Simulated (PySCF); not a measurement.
C5H10O3Si (SMILES C=C[C@H]([SiH3])OC(=O)OC)

```xyz
19

C    -3.0251    0.3994    1.4390
C    -2.0249   -0.3246    0.9691
C    -0.9312    0.2057    0.1151
Si   -1.3818    0.1231   -1.7583
O     0.2353   -0.6204    0.3161
C     1.4014   -0.0473    0.0820
O     1.5729    1.0764   -0.3058
O     2.3752   -0.9247    0.3480
C     3.6975   -0.4414    0.1574
H    -3.8125   -0.0373    2.0275
H    -3.0952    1.4577    1.2492
H    -1.9592   -1.3854    1.1642
H    -0.6790    1.2341    0.3918
H    -1.6328   -1.2833   -2.0709
H    -2.5830    0.9377   -1.9335
H    -0.2587    0.6301   -2.5385
H     4.3548   -1.2621    0.4321
H     3.8543   -0.1554   -0.8846
H     3.8823    0.4271    0.7927
```

Geometry: GFN2-xTB.

These are results of PBE0/pcSseg-1, SCF density, gas phase, non-relativistic in PySCF, not measurements.

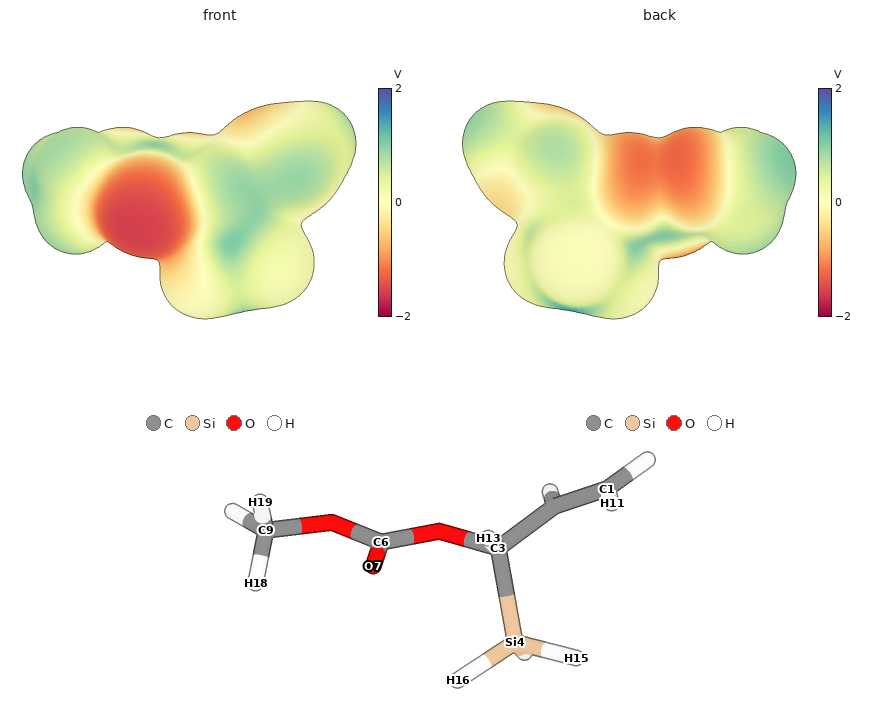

Figure 1. The molecular electrostatic potential painted on the density surface at 0.002 e/bohr³, seen from the front and from behind; red is negative and blue positive. The bare structure is drawn below in the same view.

**Which sites attract a positive test charge, and which a negative one?**

A positive charge is drawn to the negative regions and a negative charge to the positive ones. The most negative region (about −1.6 V) lies over O7, the most positive (about +1.2 V) over Si4. O7 is a likely acceptor of a hydrogen bond.

**What dipole moment does the calculation give?**

Its dipole moment is 0.28 D.

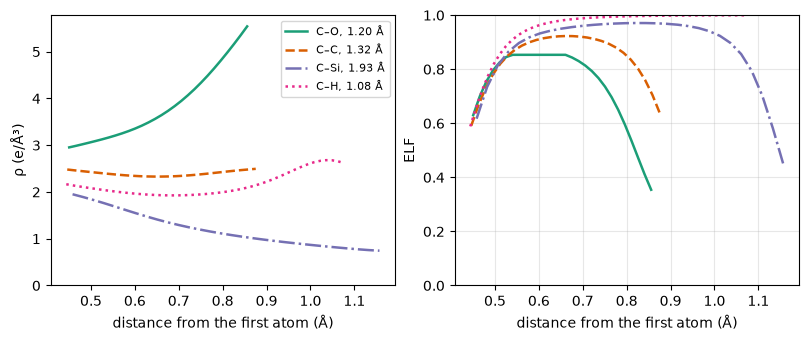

Figure 2. Total electron density and ELF along straight lines between neighbouring atoms. The curves leave out the atomic cores.

**Compare the contacts.**

C–O (1.20 Å): ρ at the midpoint is about 3.4 e/Å³; the ELF peaks at about 0.85 between the atoms; a multiple bond.
C–C (1.32 Å): ρ at the midpoint is about 2.3 e/Å³; the ELF peaks at about 0.90 between the atoms; a multiple bond.
C–Si (1.93 Å): the density is about 0.9 e/Å³ at the midpoint; the ELF peaks at about 1 between the atoms (localised, covalent bonding).
C–H (1.08 Å): ρ is about 2 e/Å³ halfway; the ELF climbs to about 1 towards the hydrogen, as it does in any bond to H (an ordinary covalent bond to hydrogen).

Run time: the PBE0/pcSseg-1 NMR shielding run behind this (19 atoms in its input) took 2.4 min (wall time) on one thread of AMD EPYC, with a peak memory of 0.93 GiB. The host was shared, so the time is rough.
